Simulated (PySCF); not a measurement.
# C4H7BO3: a tour of settings, part 2 of 3

PySCF 2.14.0. Atoms count from 0. Earlier steps stand in the parts before.

## (4) J couplings: OPBE/def2-SVP

What the job is given:

```
{"job": {"kind": "j", "xc": "OPBE", "basis": "def2-SVP"}, "charge": 0, "multiplicity": 1}
O      2.893393    -0.413732    -0.853153
C      1.995369    -0.334905    -0.066403
C      0.559330    -0.068242    -0.412968
C     -0.342503    -1.212460     0.084090
O     -1.706338    -0.913945    -0.089050
B     -2.126102     0.370255    -0.093909
O     -1.304254     1.430166     0.069923
C      0.076566     1.233935     0.252397
H      2.170133    -0.457574     1.021573
H      0.449318     0.026359    -1.498063
H     -0.151723    -1.402476     1.149141
H     -0.136039    -2.129644    -0.477628
H     -3.262985     0.576372    -0.250488
H      0.587973     2.097172    -0.186313
H      0.293448     1.206708     1.328939
```

Level: OPBE/def2-SVP indirect spin-spin coupling, non-relativistic, gas phase.

Standard output:

```text
coarse grid: 13032 points
cycle   1  E = -406.4357493367  dE =  1.122e+00  |g| = 1.026e+00  |ddm| = 4.253e+00
cycle   2  E = -405.3457959227  dE =  1.090e+00  |g| = 2.470e+00  |ddm| = 4.575e+00
cycle   3  E = -406.6089232004  dE = -1.263e+00  |g| = 4.094e-01  |ddm| = 3.882e+00
cycle   4  E = -406.6412712144  dE = -3.235e-02  |g| = 1.698e-01  |ddm| = 5.560e-01
cycle   5  E = -406.6464962633  dE = -5.225e-03  |g| = 4.246e-02  |ddm| = 1.645e-01
cycle   6  E = -406.6468793075  dE = -3.830e-04  |g| = 1.260e-02  |ddm| = 5.547e-02
cycle   7  E = -406.6469151133  dE = -3.581e-05  |g| = 3.146e-03  |ddm| = 1.661e-02
cycle   8  E = -406.6469173925  dE = -2.279e-06  |g| = 8.171e-04  |ddm| = 4.110e-03
final grid: 127272 points
cycle   9  E = -406.7270059238  dE =  1.537e-04  |g| = 4.322e-02  |ddm| = 7.318e-02
cycle  10  E = -406.7252383350  dE =  1.768e-03  |g| = 1.036e-01  |ddm| = 1.255e-01
cycle  11  E = -406.7273128936  dE = -2.075e-03  |g| = 1.596e-02  |ddm| = 1.025e-01
cycle  12  E = -406.7273645316  dE = -5.164e-05  |g| = 1.343e-03  |ddm| = 1.445e-02
cycle  13  E = -406.7273649683  dE = -4.367e-07  |g| = 3.838e-04  |ddm| = 2.274e-03
cycle  14  E = -406.7273650064  dE = -3.813e-08  |g| = 7.403e-05  |ddm| = 6.228e-04
cycle  15  E = -406.7273650077  dE = -1.277e-09  |g| = 2.634e-05  |ddm| = 1.174e-04
cycle  16  E = -406.7273650079  dE = -1.542e-10  |g| = 7.569e-06  |ddm| = 3.076e-05
converged SCF energy = -406.7273650079

Indirect spin-spin couplings (Hz)
  i      j    bonds     total        FC       PSO       DSO        SD
  0 O    1 C    1     21.569     4.133    17.501    -0.064         -
  0 O    2 C    2     -2.878    -4.645     1.742     0.025         -
  0 O    3 C    3     -3.225    -3.006    -0.245     0.026         -
  0 O    7 C    3     -3.288    -3.054    -0.259     0.025         -
  0 O    8 H    2     -3.421    -6.845     3.042     0.382         -
  0 O    9 H    3     -1.556    -2.184     0.633    -0.004         -
  0 O   10 H    4      0.613     0.204     0.259     0.150         -
  0 O   14 H    4      0.592     0.206     0.239     0.147         -
  1 C    2 C    1     84.248    85.944    -2.012     0.315         -
  1 C    3 C    2     -1.683    -1.772     0.004     0.085         -
  1 C    4 O    3     -0.466    -0.643     0.152     0.025         -
  1 C    5 B    4     -0.809    -0.794     0.034    -0.065     0.016
  1 C    6 O    3     -0.478    -0.655     0.152     0.025         -
  1 C    7 C    2     -1.972    -2.064     0.007     0.086         -
  1 C    8 H    1    193.114   193.106    -1.161     1.170         -
  1 C    9 H    2     -9.296    -8.919    -0.426     0.050         -
  1 C   10 H    3      1.707     1.704    -0.278     0.282         -
  1 C   11 H    3      0.483     0.326    -0.003     0.161         -
  1 C   12 H    5      1.603     1.682     0.176    -0.255         -
  1 C   13 H    3      0.483     0.323    -0.001     0.161         -
  1 C   14 H    3      1.679     1.664    -0.268     0.283         -
  2 C    3 C    1     56.281    56.681    -0.705     0.304         -
  2 C    4 O    2      0.147     0.010     0.158    -0.021         -
  2 C    5 B    3     10.661    10.786    -0.151     0.046    -0.020
  2 C    6 O    2      0.123    -0.012     0.156    -0.021         -
  2 C    7 C    1     55.871    56.269    -0.702     0.305         -
  2 C    8 H    2     23.577    23.839    -0.252    -0.010         -
  2 C    9 H    1    160.077   158.516     0.264     1.297         -
  2 C   10 H    2     -5.541    -5.603    -0.015     0.077         -
  2 C   11 H    2     -3.496    -3.482    -0.071     0.056         -
  2 C   12 H    4     -0.986    -0.860     0.166    -0.292         -
  2 C   13 H    2     -3.490    -3.475    -0.070     0.056         -
  2 C   14 H    2     -5.446    -5.507    -0.016     0.076         -
  3 C    4 O    1     28.815    29.678    -0.715    -0.147         -
  3 C    5 B    2     -4.492    -4.378    -0.045    -0.050    -0.019
  3 C    6 O    3     -3.500    -3.642     0.143     0.000         -
  3 C    7 C    2     -5.458    -5.470    -0.053     0.065         -
  3 C    8 H    3      0.134     0.005    -0.035     0.164         -
  3 C    9 H    2     -6.772    -6.769    -0.096     0.092         -
  3 C   10 H    1    165.743   164.821    -0.207     1.130         -
  3 C   11 H    1    188.560   187.731    -0.251     1.080         -
  3 C   12 H    3      6.353     6.573     0.257    -0.476         -
  3 C   13 H    3      5.203     5.337     0.258    -0.392         -
  3 C   14 H    3      2.307     2.257    -0.067     0.116         -
  4 O    5 B    1    -15.141   -19.116     4.335    -0.173    -0.186
  4 O    7 C    3     -3.512    -3.655     0.143     0.000         -
  4 O    9 H    3     -0.593    -0.393    -0.178    -0.023         -
  4 O   10 H    2     -1.851    -1.297    -0.601     0.047         -
  4 O   11 H    2     -7.351    -6.813    -0.573     0.034         -
  4 O   12 H    2    -24.941   -25.513     0.510     0.061         -
  5 B    6 O    1    -15.122   -19.097     4.335    -0.173    -0.186
  5 B    7 C    2     -4.487    -4.373    -0.045    -0.050    -0.019
  5 B    9 H    4     -0.401    -0.363    -0.119     0.089    -0.009
  5 B   10 H    3      1.842     2.027     0.156    -0.325    -0.015
  5 B   11 H    3      4.106     4.284     0.496    -0.689     0.015
  5 B   12 H    1    257.675   256.855    -1.332     1.429     0.722
  5 B   13 H    3      4.111     4.290     0.496    -0.690     0.015
  5 B   14 H    3      1.837     2.021     0.155    -0.324    -0.015
  6 O    7 C    1     28.828    29.678    -0.703    -0.147         -
  6 O    9 H    3     -0.594    -0.392    -0.179    -0.023         -
  6 O   12 H    2    -24.919   -25.492     0.512     0.061         -
  6 O   13 H    2     -7.342    -6.807    -0.569     0.034         -
  6 O   14 H    2     -1.847    -1.294    -0.600     0.047         -
  7 C    8 H    3      0.072    -0.052    -0.030     0.154         -
  7 C    9 H    2     -6.936    -6.933    -0.097     0.095         -
  7 C   10 H    3      2.299     2.249    -0.066     0.116         -
  7 C   11 H    3      5.222     5.356     0.258    -0.392         -
  7 C   12 H    3      6.349     6.569     0.256    -0.477         -
  7 C   13 H    1    188.791   187.964    -0.254     1.081         -
  7 C   14 H    1    165.856   164.935    -0.208     1.130         -
  8 H    9 H    3      2.216     3.149     1.664    -2.597         -
  8 H   10 H    4      0.510    -0.135    -1.166     1.811         -
  8 H   12 H    6     -0.366    -0.036     0.695    -1.024         -
  8 H   14 H    4      0.498    -0.132    -1.133     1.763         -
  9 H   10 H    3      6.665     7.480     1.684    -2.498         -
  9 H   11 H    3      2.768     2.593    -0.115     0.291         -
  9 H   13 H    3      2.790     2.612    -0.118     0.296         -
  9 H   14 H    3      6.667     7.481     1.684    -2.498         -
 10 H   11 H    2    -11.945   -11.595     1.432    -1.783         -
 10 H   12 H    4     -1.729    -1.190     0.973    -1.512         -
 10 H   13 H    4     -0.774    -0.292     1.098    -1.580         -
 10 H   14 H    4      0.168    -0.322    -0.996     1.485         -
 11 H   12 H    4     -1.331    -0.784     1.116    -1.662         -
 11 H   13 H    4      1.338     1.869     1.268    -1.799         -
 11 H   14 H    4     -0.776    -0.294     1.099    -1.581         -
 12 H   13 H    4     -1.328    -0.781     1.116    -1.663         -
 12 H   14 H    4     -1.730    -1.191     0.972    -1.511         -
 13 H   14 H    2    -11.930   -11.579     1.432    -1.783         -
```

It took 25 s on 1 thread of Arm Neoverse V1, shared host; peak memory 0.49 GiB.

The basis is not made for couplings: without tight functions at the nuclei these values are rough.

Beyond four bonds or across contacts, the largest of 1 Hz or more: C1–H12 1.6 Hz.

Couplings of 1 Hz or more over one to four bonds, nine at most for each number, with means over like pairs (isotopes 11B, 13C, 1H, 17O):

| pair | bonds | J (Hz) | Fermi contact (Hz) | dihedral (°) |
| --- | --- | --- | --- | --- |
| B5–H12 | 1 | 257.7 | 256.9 | – |
| C1–H8 | 1 | 193.1 | 193.1 | – |
| C3–H11 | 1 | 188.7 | 187.8 | – |
| C3–H10 | 1 | 165.8 | 164.9 | – |
| C2–H9 | 1 | 160.1 | 158.5 | – |
| C1–C2 | 1 | 84.2 | 85.9 | – |
| C2–C3 | 1 | 56.1 | 56.5 | – |
| C3–O4 | 1 | 28.8 | 29.7 | – |
| O0–C1 | 1 | 21.6 | 4.1 | – |
| O4–H12 | 2 | -24.9 | -25.5 | – |
| C2–H8 | 2 | 23.6 | 23.8 | – |
| H10–H11 | 2 | -11.9 | -11.6 | – |
| C1–H9 | 2 | -9.3 | -8.9 | – |
| O4–H11 | 2 | -7.3 | -6.8 | – |
| C3–H9 | 2 | -6.9 | -6.9 | – |
| C2–H10 | 2 | -5.5 | -5.6 | – |
| C3–C7 | 2 | -5.5 | -5.5 | – |
| C3–B5 | 2 | -4.5 | -4.4 | – |
| C2–B5 | 3 | 10.7 | 10.8 | – |
| H9–H10 | 3 | 6.7 | 7.5 | 173 |
| C3–H12 | 3 | 6.4 | 6.6 | 179 |
| C3–H13 | 3 | 5.2 | 5.3 | -171 |
| B5–H11 | 3 | 4.1 | 4.3 | -148 |
| C3–O6 | 3 | -3.5 | -3.6 | – |
| O0–C3 | 3 | -3.3 | -3.0 | 121 |
| H9–H11 | 3 | 2.8 | 2.6 | 53 |
| C3–H14 | 3 | 2.3 | 2.3 | 69 |
| H10–H12 | 4 | -1.7 | -1.2 | – |
| H11–H13 | 4 | 1.3 | 1.9 | – |
| H11–H12 | 4 | -1.3 | -0.8 | – |

The spin-dipole term was solved for some atoms only; pairs without it lack that part.

The response was solved for the nuclei of B, C, H alone, so couplings that need other nuclei can be missing.

Quadrupole couplings from the field gradients of the same density:

```csv
atom,isotope,eQq/h (MHz),η
O0,17O,11.6,0.48
O4,17O,-8.721,0.09
O6,17O,-8.718,0.09
B5,11B,2.557,0.60
```

Shifts (PBE0/pcSseg-1, unscaled) and these couplings together give the proton spectrum at 600 MHz below. Couplings to quadrupolar nuclei are left out.

1H NMR δ 9.74 (d, J = 2.2 Hz, 1H), 4.42 (dd, J = 11.9, 6.7 Hz, 2H), 4.21 (dd, J = 11.9, 2.8 Hz, 2H), 3.98 (br, 1H), 2.71 (tq, J = 6.7, 2.6 Hz, 1H). The letters are first-order; like nuclei with unlike couplings give more lines.

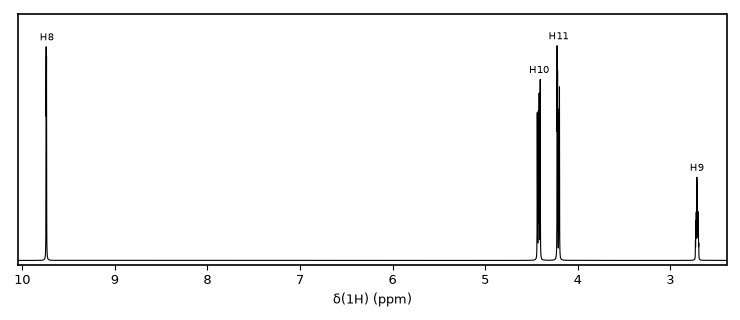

Simulated proton spectrum at 600 MHz, by exact diagonalisation of each spin system; lines 1.2 Hz wide, exchangeable protons uncoupled, protons on B, Al or Ga left out.

[end of part 2 of 3]
